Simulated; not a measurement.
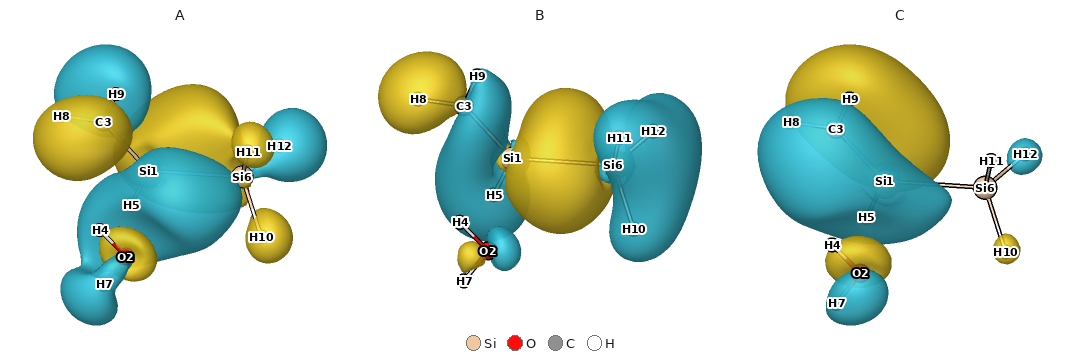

*CH$_{6}$Si$_{2}$···H$_{2}$O. Three frontier orbitals at ±0.06 Å⁻³ᐟ² (yellow and cyan are the two phases), in no order.*

The product side of a reaction path; geometry: PBE0-D4/def2-TZVP.

Method: RKS PBE0-D4/def2-TZVPP.

```xyz
12

Si   -0.2588    0.1710   -0.7508
O     0.2434    1.5693    1.3209
C     1.2812    0.1000   -1.4892
H     1.1263    1.5582    0.9274
H    -1.2183    1.2288   -1.1581
Si   -1.0524   -1.5272    0.6217
H    -0.0618    2.4800    1.2566
H     1.6218    0.8365   -2.2089
H     1.9789   -0.7022   -1.2762
H    -1.8533   -0.9692    1.7423
H     0.1073   -2.2823    1.1649
H    -1.9144   -2.4630   -0.1505
```

> Which picture is the HOMO−1, the HOMO and the LUMO?

B is the HOMO−1 (−8.33 eV). Its weight (Hirshfeld) is mainly on Si6 (about 35 %), Si1 (about 35 %), C3 (about 10 %) and H5 (about 5 %). C is the HOMO (−6.01 eV). It lies mainly on C3 (about 50 %) and Si1 (about 30 %); π-bonding across C3–Si1. A is the LUMO (−0.80 eV). It lies mainly on Si1 (about 40 %), C3 (about 20 %) and Si6 (about 15 %).

> What is the HOMO–LUMO gap?

5.21 eV between the orbital energies.

Time and hardware: a run of the PBE0-D4/def2-TZVPP calculation behind this (12 atoms in its input) took 2.7 s (wall time) on 4 threads of Arm Neoverse V2. Command: `dft run in.yaml --threads 4 --pin off --events-out ev --progress --plain --max-ram 9574MiB`. The host was shared with other jobs. The program was a development build.
